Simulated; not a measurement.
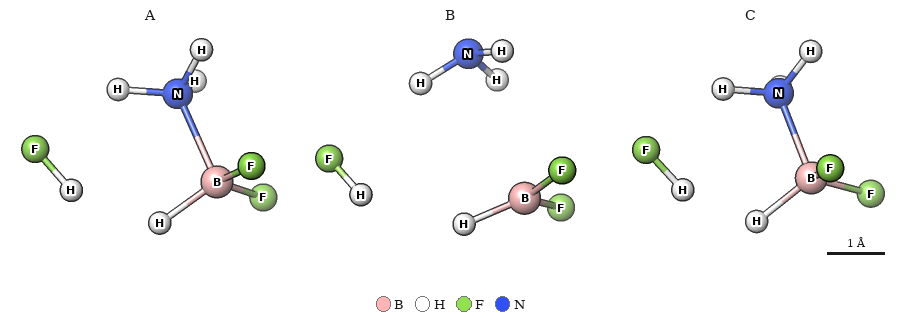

3 geometries from one relaxation of BNH$_{5}$F$_{3}$, in shuffled order. Style: ball-and-stick. Shown at a tilt.

The run was meant to prepare an end point of a later path (reaction) calculation, from a guessed geometry; whether the relaxed structure still is that end point isn't judged here.

Computed with RKS PBE/6-31G*. Set-up: no spin polarisation; force threshold 0.03 eV/Å; at most 50 steps.

Put them in the order of the run, from the start to the converged end.

B, A, C. They are steps 0, 11, 18, at +104.9 kJ/mol, +17.8 kJ/mol relative to the last. The atom that moves furthest after the best rigid fit is the N atom (0.74 Å). Largest moves by element: N 0.74 Å, F 0.59 Å, H 0.46 Å, B 0.45 Å. Some distances before and after: B–N 2.847 → 1.675 Å, B–H 1.175 → 1.251 Å, F–H 0.922 → 0.969 Å, B–F 1.333 → 1.380 Å. New bonds form, among them: B–N (2.85 → 1.68 Å). Bond angles that change, for instance: H–B–F 120.0° → 112.5°, H–B–F 120.3° → 113.4°, F–B–F 118.8° → 115.4°. After 17 accepted moves (18 points after the start) the energy has fallen by 104.9 kJ/mol. Largest force component: 1.2 eV/Å at the start, 0.029 eV/Å at the end. The line search rejected the trial step at point 1 of the run, counted from 0. Cost: 21 s on 2 threads of Intel(R) Xeon(R) 6975P-C (Granite Rapids), on a shared host, peak memory 0.13 GiB.
